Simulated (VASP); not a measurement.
# Gap, carriers and strain in PbF2, part 9 of 10

Aim: the gap of PbF2, the masses at its band edges and their response to strain. The cell is generated by rule, not measured, and may not be a known phase.

VASP 6.6.1, plane waves and PAW; the level of theory is named at each step.

So far. Step 20 (Bands of the strained cell): The run ends at a pressure of 5.90 GPa, with forces up to 0.0019 eV/Å.

**21. Strained cell, atoms relaxed**

Level of this step: PBE; plane waves and PAW (Pb_d, F); invented cell (VASP).

Input file INCAR:

```
SYSTEM = PbF2
PREC = Accurate
ENCUT = 520
EDIFF = 1E-06
NELM = 100
ISMEAR = 0
SIGMA = 0.02
LREAL = .FALSE.
ALGO = Normal
GGA = PE
NBANDS = 20
LORBIT = 11
LWAVE = .FALSE.
LCHARG = .FALSE.
KPAR = 4
IBRION = 2
NSW = 30
ISIF = 2
EDIFFG = -0.003
```

Input file POSCAR:

```
PbF2
1.0
    3.5638206500      0.0000000000      0.0000000000
   -1.7819103250      3.0863592170      0.0000000000
    0.0000000000      0.0000000000      5.7808007500
Pb F
1 2
Direct
    0.0000000000      0.0000000000      0.0000000000
    0.3333333330      0.6666666670      0.2255258324
    0.6666666670      0.3333333330      0.7744741676
```

Input file KPOINTS:

```
Automatic mesh
0
Gamma
10 10 6
0 0 0
```

Potentials, in the order of the species: Pb_d and F (PBE family, release 64).

Started as:

```
mpirun -np 4 vasp_std
```

Log:

```text
[... set-up lines as in an earlier step ...]
 entering main loop
       N       E                     dE             d eps       ncg     rms          rms(c)
DAV:   1     0.307352942177E+03    0.30735E+03   -0.14584E+04  2888   0.152E+03
DAV:   2     0.163121830726E+02   -0.29104E+03   -0.27510E+03  3124   0.425E+02
DAV:   3    -0.145010033270E+02   -0.30813E+02   -0.30424E+02  3492   0.150E+02
DAV:   4    -0.154900772433E+02   -0.98907E+00   -0.98839E+00  3168   0.291E+01
[...]
DAV:  11    -0.134894087875E+02   -0.36078E-04   -0.14002E-04  3192   0.114E-01    0.954E-03
DAV:  12    -0.134894125812E+02   -0.37937E-05   -0.15733E-05  3176   0.310E-02    0.313E-03
DAV:  13    -0.134894125101E+02    0.71067E-07   -0.23344E-06  2692   0.123E-02
   1 F= -.13489413E+02 E0= -.13489413E+02  d E =-.134894E+02
[...]
N       E                     dE             d eps       ncg     rms          rms(c)
DAV:   1    -0.134894562256E+02   -0.43644E-04   -0.55865E-02  2880   0.169E+00    0.227E-02
DAV:   2    -0.134895490400E+02   -0.92814E-04   -0.98923E-04  2900   0.259E-01    0.118E-02
DAV:   3    -0.134895469958E+02    0.20442E-05   -0.11046E-05  3300   0.312E-02    0.828E-03
DAV:   4    -0.134895447860E+02    0.22098E-05   -0.61793E-06  2768   0.261E-02    0.113E-03
DAV:   5    -0.134895449779E+02   -0.19183E-06   -0.15953E-06  2392   0.923E-03
   2 F= -.13489545E+02 E0= -.13489545E+02  d E =-.132468E-03
 trial-energy change:   -0.000132  1 .order   -0.000133   -0.000156   -0.000109
 step:   3.3257(harm=  3.3257)  dis= 0.00645  next Energy=   -13.489672 (dE=-0.259E-03)
[...]
N       E                     dE             d eps       ncg     rms          rms(c)
DAV:   1    -0.134891836315E+02    0.36115E-03   -0.30199E-01  2880   0.394E+00    0.530E-02
DAV:   2    -0.134896872285E+02   -0.50360E-03   -0.53628E-03  2892   0.607E-01    0.276E-02
DAV:   3    -0.134896756253E+02    0.11603E-04   -0.58442E-05  3296   0.718E-02    0.193E-02
DAV:   4    -0.134896636073E+02    0.12018E-04   -0.34058E-05  3464   0.607E-02    0.265E-03
DAV:   5    -0.134896644770E+02   -0.86970E-06   -0.83546E-06  2956   0.202E-02
   3 F= -.13489664E+02 E0= -.13489664E+02  d E =-.251967E-03
[...]
reached required accuracy - stopping structural energy minimisation
```

It took 54 s on 4 MPI ranks of Intel Xeon Platinum 8259CL at 2.50GHz (Skylake/Cascade Lake), shared host; peak memory 0.94 GiB.

Parts of OUTCAR (step 21):

```text
  Total        3.6940078      3.6940078     -0.1286608      0.0000000      0.0000000     -0.0000000
  in kB       93.0803641     93.0803641     -3.2419517      0.0000000      0.0000000     -0.0000000
  external PRESSURE =      60.9729255 kB  Pullay stress =       0.0000000 kB

 POSITION                                       TOTAL-FORCE (eV/Angst)
 -----------------------------------------------------------------------------------
      0.00000      0.00000      0.00000         0.000000      0.000000      0.000000
     -0.00000      2.05757      1.31017        -0.000000      0.000000     -0.001225
      1.78191      1.02879      4.47063         0.000000     -0.000000      0.001225
 -----------------------------------------------------------------------------------
    total drift:                               -0.000000      0.000000      0.000000

  FREE ENERGIE OF THE ION-ELECTRON SYSTEM (eV)
  ---------------------------------------------------
  free  energy   TOTEN  =       -13.4896644770 eV

  energy  without entropy=      -13.4896644770  energy(sigma->0) =      -13.48966448

[... 2 parts as in an earlier step ...]

[... 2 further parts left out ...]
[key lines of the parts left out:]
E-fermi :   0.4618
```

**22. Bands of the strained cell**

INCAR, as its differences from that of step 21:

```diff
@@ -10,3 +10,3 @@
 GGA = PE
-NBANDS = 20
+NBANDS = 27
 LORBIT = 11
@@ -15,5 +15,2 @@
 KPAR = 4
-IBRION = 2
-NSW = 30
 ISIF = 2
-EDIFFG = -0.003
```

Input file POSCAR:

```
PbF2
1.0
    3.5638206500      0.0000000000      0.0000000000
   -1.7819103250      3.0863592170      0.0000000000
    0.0000000000      0.0000000000      5.7808007500
Pb F
1 2
Direct
    0.0000000000      0.0000000000      0.0000000000
    0.3333333330      0.6666666670      0.2266417674
    0.6666666670      0.3333333330      0.7733582326
```

KPOINTS is that of step 21.

Input file KPOINTS_OPT:

```
Line mode
16
Line-mode
Reciprocal
  0.00000000   0.00000000   0.00000000 GAMMA
  0.50000000   0.00000000   0.00000000 M

  0.50000000   0.00000000   0.00000000 M
  0.33333333   0.33333333   0.00000000 K

  0.33333333   0.33333333   0.00000000 K
  0.00000000   0.00000000   0.00000000 GAMMA

  0.00000000   0.00000000   0.00000000 GAMMA
  0.00000000   0.00000000   0.50000000 A

  0.00000000   0.00000000   0.50000000 A
  0.50000000   0.00000000   0.50000000 L

  0.50000000   0.00000000   0.50000000 L
  0.33333333   0.33333333   0.50000000 H

  0.33333333   0.33333333   0.50000000 H
  0.00000000   0.00000000   0.50000000 A

  0.50000000   0.00000000   0.50000000 L
  0.50000000   0.00000000   0.00000000 M

  0.33333333   0.33333333   0.00000000 K
  0.33333333   0.33333333   0.50000000 H
```

Started as:

```
mpirun -np 4 vasp_std
```

Log:

```text
[... set-up lines as in an earlier step ...]
 entering main loop
       N       E                     dE             d eps       ncg     rms          rms(c)
DAV:   1     0.297470470914E+03    0.29747E+03   -0.13706E+04  3920   0.111E+03
DAV:   2     0.133556118456E+02   -0.28411E+03   -0.25949E+03  4097   0.346E+02
DAV:   3    -0.147139302763E+02   -0.28070E+02   -0.27752E+02  4673   0.115E+02
DAV:   4    -0.155075241465E+02   -0.79359E+00   -0.79286E+00  4727   0.205E+01
[...]
DAV:  11    -0.134896603066E+02    0.48809E-05   -0.17823E-04  4607   0.102E-01    0.114E-02
DAV:  12    -0.134896647801E+02   -0.44735E-05   -0.19354E-05  4563   0.278E-02    0.473E-03
DAV:  13    -0.134896645685E+02    0.21159E-06   -0.49789E-06  4742   0.142E-02
   1 F= -.13489665E+02 E0= -.13489665E+02  d E =-.136100E-12
 Start KPOINTS_OPT (optional k-point list driver)
k-point batch [1-72\144]
       N       E                     dE             ncg
DAV:   1     0.293732349985E+04   -0.34647E+05     3926
DAV:   2    -0.170291986662E+05   -0.19967E+05     4014
DAV:   3    -0.191679481482E+05   -0.21387E+04     4685
DAV:   4    -0.192304789503E+05   -0.62531E+02     4694
DAV:   5    -0.192324847671E+05   -0.20058E+01     5401
DAV:   6    -0.192325605051E+05   -0.75738E-01     5061
DAV:   7    -0.192325642296E+05   -0.37244E-02     5825
DAV:   8    -0.192325642602E+05   -0.30623E-04     4198
DAV:   9    -0.192325642607E+05   -0.54504E-06     3651
k-point batch [73-144\144]
       N       E                     dE             ncg
DAV:   1     0.269569400523E+04   -0.65077E+05     3918
DAV:   2    -0.171062704927E+05   -0.19802E+05     4091
DAV:   3    -0.191990864751E+05   -0.20928E+04     4653
DAV:   4    -0.192613571286E+05   -0.62271E+02     4560
DAV:   5    -0.192633659287E+05   -0.20088E+01     5219
DAV:   6    -0.192634472034E+05   -0.81275E-01     4965
DAV:   7    -0.192634514414E+05   -0.42380E-02     5672
DAV:   8    -0.192634514802E+05   -0.38780E-04     4283
DAV:   9    -0.192634514808E+05   -0.59418E-06     3367
```

It took 80 s on 4 MPI ranks; peak memory 1.2 GiB; 5.3 min of CPU time.

Parts of OUTCAR (step 22):

```text
  Total        3.6878361      3.6878361     -0.1309853      0.0000000     -0.0000000      0.0000000
  in kB       92.9248535     92.9248535     -3.3005232      0.0000000     -0.0000000      0.0000000
  external PRESSURE =      60.8497279 kB  Pullay stress =       0.0000000 kB

 POSITION                                       TOTAL-FORCE (eV/Angst)
 -----------------------------------------------------------------------------------
      0.00000      0.00000      0.00000        -0.000000      0.000000     -0.000000
     -0.00000      2.05757      1.31017        -0.000000     -0.000000     -0.001653
      1.78191      1.02879      4.47063         0.000000      0.000000      0.001653
 -----------------------------------------------------------------------------------
    total drift:                               -0.000000      0.000000     -0.000000

  FREE ENERGIE OF THE ION-ELECTRON SYSTEM (eV)
  ---------------------------------------------------
  free  energy   TOTEN  =       -13.4896645685 eV

  energy  without entropy=      -13.4896645685  energy(sigma->0) =      -13.48966457

[... 2 parts as in an earlier step ...]

[... 1 further part left out ...]
[key lines of the parts left out:]
E-fermi :   0.4691
```

Electronic bands along the path, in eV, zero at the valence-band top; v1 is the highest filled band, c1 the lowest empty one:

```tsv
point	v4	v3	v2	v1	c1	c2	c3	c4
Γ	-2.37	-2.37	-2.37	-1.42	3.89	8.04	8.86	8.86
M	-3.07	-2.34	-2.31	-0.22	3.66	6.90	7.94	10.13
K	-3.30	-2.44	-2.44	-0.03	5.03	5.03	7.17	10.97
Γ	-2.37	-2.37	-2.37	-1.42	3.89	8.04	8.86	8.86
A	-2.63	-2.35	-2.35	-1.02	3.31	8.86	8.86	10.01
L	-2.95	-2.38	-2.31	-0.29	3.72	6.56	7.94	9.74
H	-3.37	-2.32	-2.32	0.00	5.04	5.04	6.81	11.30
A	-2.63	-2.35	-2.35	-1.02	3.31	8.86	8.86	10.01
jump to L	-2.95	-2.38	-2.31	-0.29	3.72	6.56	7.94	9.74
M	-3.07	-2.34	-2.31	-0.22	3.66	6.90	7.94	10.13
jump to K	-3.30	-2.44	-2.44	-0.03	5.03	5.03	7.17	10.97
H	-3.37	-2.32	-2.32	0.00	5.04	5.04	6.81	11.30
```

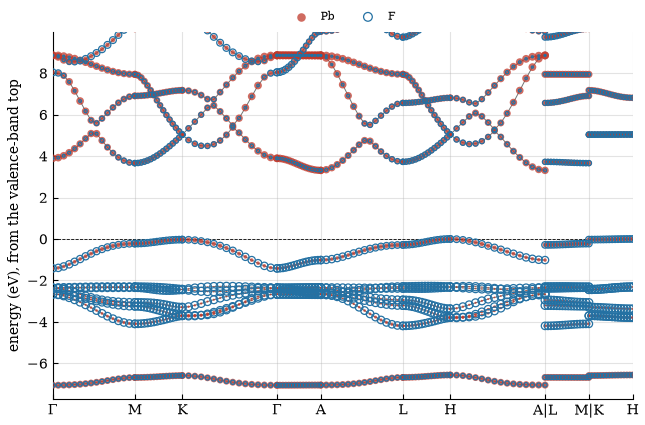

Electronic bands along the path; dots are coloured as in the legend, and their area grows with the weight.

Between step 8 and this run (strain along z -0.5 %) the value for the least gap on mesh and path moves from 3.32 eV to 3.31 eV.

**23. Strained cell, atoms relaxed**

INCAR, as its differences from that of step 22:

```diff
@@ -10,3 +10,3 @@
 GGA = PE
-NBANDS = 27
+NBANDS = 20
 LORBIT = 11
@@ -15,2 +15,5 @@
 KPAR = 4
+IBRION = 2
+NSW = 30
 ISIF = 2
+EDIFFG = -0.003
```

Input file POSCAR:

```
PbF2
1.0
    3.5638206500      0.0000000000      0.0000000000
   -1.7819103250      3.0863592170      0.0000000000
    0.0000000000      0.0000000000      5.8388992500
Pb F
1 2
Direct
    0.0000000000      0.0000000000      0.0000000000
    0.3333333330      0.6666666670      0.2255258324
    0.6666666670      0.3333333330      0.7744741676
```

KPOINTS is that of step 22.

Started as:

```
mpirun -np 4 vasp_std
```

Log:

```text
[... set-up lines as in an earlier step ...]
 entering main loop
       N       E                     dE             d eps       ncg     rms          rms(c)
DAV:   1     0.306196896093E+03    0.30620E+03   -0.14471E+04  2880   0.150E+03
DAV:   2     0.147448532478E+02   -0.29145E+03   -0.27632E+03  3128   0.428E+02
DAV:   3    -0.146266348468E+02   -0.29371E+02   -0.29023E+02  3492   0.147E+02
DAV:   4    -0.155118972524E+02   -0.88526E+00   -0.88474E+00  3160   0.278E+01
[...]
DAV:  11    -0.134890919329E+02   -0.32709E-04   -0.15609E-04  3180   0.120E-01    0.948E-03
DAV:  12    -0.134890957315E+02   -0.37986E-05   -0.15883E-05  3268   0.317E-02    0.321E-03
DAV:  13    -0.134890956900E+02    0.41478E-07   -0.24331E-06  2724   0.132E-02
   1 F= -.13489096E+02 E0= -.13489096E+02  d E =-.134891E+02
[...]
N       E                     dE             d eps       ncg     rms          rms(c)
DAV:   1    -0.134891455813E+02   -0.49850E-04   -0.67092E-02  2880   0.186E+00    0.245E-02
DAV:   2    -0.134892586020E+02   -0.11302E-03   -0.11925E-03  2904   0.286E-01    0.134E-02
DAV:   3    -0.134892558456E+02    0.27564E-05   -0.12705E-05  3300   0.331E-02    0.938E-03
DAV:   4    -0.134892529680E+02    0.28775E-05   -0.80972E-06  3000   0.299E-02    0.123E-03
DAV:   5    -0.134892530781E+02   -0.11010E-06   -0.19527E-06  2536   0.997E-03
   2 F= -.13489253E+02 E0= -.13489253E+02  d E =-.157388E-03
 trial-energy change:   -0.000157  1 .order   -0.000158   -0.000188   -0.000129
 step:   3.2009(harm=  3.2009)  dis= 0.00681  next Energy=   -13.489396 (dE=-0.300E-03)
[...]
N       E                     dE             d eps       ncg     rms          rms(c)
DAV:   1    -0.134888725828E+02    0.38039E-03   -0.32530E-01  2880   0.409E+00    0.539E-02
DAV:   2    -0.134894198515E+02   -0.54727E-03   -0.57812E-03  2896   0.627E-01    0.293E-02
DAV:   3    -0.134894070572E+02    0.12794E-04   -0.63575E-05  3300   0.740E-02    0.205E-02
DAV:   4    -0.134893931820E+02    0.13875E-04   -0.38680E-05  3444   0.650E-02    0.272E-03
DAV:   5    -0.134893938114E+02   -0.62938E-06   -0.89113E-06  2956   0.207E-02
   3 F= -.13489394E+02 E0= -.13489394E+02  d E =-.298121E-03
[...]
reached required accuracy - stopping structural energy minimisation
```

The job ended after 40 s (4 MPI ranks; peak memory 0.96 GiB).

OUTCAR, selected parts (step 23):

```text
  Total        3.6910569      3.6910569     -0.1279495     -0.0000000      0.0000000      0.0000000
  in kB       92.0805762     92.0805762     -3.1919483     -0.0000000      0.0000000      0.0000000
  external PRESSURE =      60.3230681 kB  Pullay stress =       0.0000000 kB

 POSITION                                       TOTAL-FORCE (eV/Angst)
 -----------------------------------------------------------------------------------
      0.00000      0.00000      0.00000         0.000000      0.000000      0.000000
     -0.00000      2.05757      1.31001        -0.000000     -0.000000      0.000016
      1.78191      1.02879      4.52889         0.000000      0.000000     -0.000016
 -----------------------------------------------------------------------------------
    total drift:                                0.000000      0.000000     -0.000000

  FREE ENERGIE OF THE ION-ELECTRON SYSTEM (eV)
  ---------------------------------------------------
  free  energy   TOTEN  =       -13.4893938114 eV

  energy  without entropy=      -13.4893938114  energy(sigma->0) =      -13.48939381

[... 2 parts as in an earlier step ...]

[... 2 further parts left out ...]
[key lines of the parts left out:]
E-fermi :   0.4844
```

**24. Bands of the strained cell**

INCAR, as its differences from that of step 23:

```diff
@@ -10,3 +10,3 @@
 GGA = PE
-NBANDS = 20
+NBANDS = 27
 LORBIT = 11
@@ -15,5 +15,2 @@
 KPAR = 4
-IBRION = 2
-NSW = 30
 ISIF = 2
-EDIFFG = -0.003
```

Input file POSCAR:

```
PbF2
1.0
    3.5638206500      0.0000000000      0.0000000000
   -1.7819103250      3.0863592170      0.0000000000
    0.0000000000      0.0000000000      5.8388992500
Pb F
1 2
Direct
    0.0000000000      0.0000000000      0.0000000000
    0.3333333330      0.6666666670      0.2243597178
    0.6666666670      0.3333333330      0.7756402822
```

KPOINTS is that of step 23.

KPOINTS_OPT is that of step 22.

Started as:

```
mpirun -np 4 vasp_std
```

Log:

```text
[... set-up lines as in an earlier step ...]
 entering main loop
       N       E                     dE             d eps       ncg     rms          rms(c)
DAV:   1     0.296721896530E+03    0.29672E+03   -0.13699E+04  3921   0.112E+03
DAV:   2     0.128559562862E+02   -0.28387E+03   -0.26059E+03  4059   0.345E+02
DAV:   3    -0.147435428393E+02   -0.27599E+02   -0.27309E+02  4667   0.114E+02
DAV:   4    -0.155085348115E+02   -0.76499E+00   -0.76435E+00  4729   0.203E+01
[...]
DAV:  11    -0.134893895706E+02    0.41011E-05   -0.17587E-04  4605   0.101E-01    0.114E-02
DAV:  12    -0.134893939466E+02   -0.43760E-05   -0.19551E-05  4488   0.280E-02    0.480E-03
DAV:  13    -0.134893936704E+02    0.27620E-06   -0.50363E-06  4884   0.142E-02
   1 F= -.13489394E+02 E0= -.13489394E+02  d E =-.471280E-35
 Start KPOINTS_OPT (optional k-point list driver)
k-point batch [1-72\144]
       N       E                     dE             ncg
DAV:   1     0.273796868802E+04   -0.35460E+05     3926
DAV:   2    -0.172161025430E+05   -0.19954E+05     4075
DAV:   3    -0.193319935857E+05   -0.21159E+04     4646
DAV:   4    -0.193926287420E+05   -0.60635E+02     4693
DAV:   5    -0.193946437531E+05   -0.20150E+01     5444
DAV:   6    -0.193947186003E+05   -0.74847E-01     5095
DAV:   7    -0.193947224353E+05   -0.38351E-02     5807
DAV:   8    -0.193947224704E+05   -0.35064E-04     4225
DAV:   9    -0.193947224712E+05   -0.78085E-06     3726
k-point batch [73-144\144]
       N       E                     dE             ncg
DAV:   1     0.249364290353E+04   -0.64463E+05     3929
DAV:   2    -0.172987742713E+05   -0.19792E+05     4155
DAV:   3    -0.193634148886E+05   -0.20646E+04     4581
DAV:   4    -0.194236132376E+05   -0.60198E+02     4728
[...]
DAV:   8    -0.194256909106E+05   -0.78542E-04     4328
DAV:   9    -0.194256909133E+05   -0.27684E-05     3428
DAV:  10    -0.194256909135E+05   -0.21228E-06     2794
```

Wall time 73 s (4 MPI ranks); peak memory 1.2 GiB.

Parts of OUTCAR (step 24):

```text
  Total        3.6887492      3.6887492     -0.1322002      0.0000000     -0.0000000      0.0000000
  in kB       92.0230057     92.0230057     -3.2979910      0.0000000     -0.0000000      0.0000000
  external PRESSURE =      60.2493401 kB  Pullay stress =       0.0000000 kB

 POSITION                                       TOTAL-FORCE (eV/Angst)
 -----------------------------------------------------------------------------------
      0.00000      0.00000      0.00000        -0.000000      0.000000      0.000000
     -0.00000      2.05757      1.31001        -0.000000      0.000000     -0.000125
      1.78191      1.02879      4.52889         0.000000     -0.000000      0.000125
 -----------------------------------------------------------------------------------
    total drift:                               -0.000000      0.000000     -0.000000

  FREE ENERGIE OF THE ION-ELECTRON SYSTEM (eV)
  ---------------------------------------------------
  free  energy   TOTEN  =       -13.4893936704 eV

  energy  without entropy=      -13.4893936704  energy(sigma->0) =      -13.48939367

[... 2 parts as in an earlier step ...]

[... 1 further part left out ...]
[key lines of the parts left out:]
E-fermi :   0.4669
```

The run ends at a pressure of 6.02 GPa, with forces up to 1.3e-4 eV/Å.

**25. Deformation of the gap**

This step: gap under strain, PBE; plane waves and PAW; invented cell (VASP 6.6.1).

The slopes are differences of the gaps above.

This step runs nothing: it gathers the runs above.

Linear strain along the axis, or along all three; slopes differ where strain splits an edge or moves it to another point. Gap under strain:

```tsv
strain	gap at -0.5 % (eV)	gap unstrained (eV)	gap at +0.5 % (eV)	slope under compression (eV per unit strain)	slope under tension (eV per unit strain)
hydrostatic	3.324	3.315	3.306	-1.66	-1.86
along x	3.321	3.315	3.308	-1.16	-1.44
along y	3.321	3.315	3.308	-1.16	-1.44
along z	3.31	3.315	3.319	0.98	0.74
```

(Continued in part 10 of 10.)

[Lines on the potential files, build, host, timing and source positions are cut from VASP's logs without a mark.]

[Logs are printed without paths, hosts, clocks, repeated set-up lines and the standing remarks that a program may print on its own settings, such as how far it seeks lower states.]

[Hosts, paths, dates, database ids (printed as entryN), source tags and the programs' standing remarks are cut or masked in the printed files.]

[In band tables of VASP the shares of atoms and orbitals are scaled to a sum of 1 inside the atoms' spheres.]
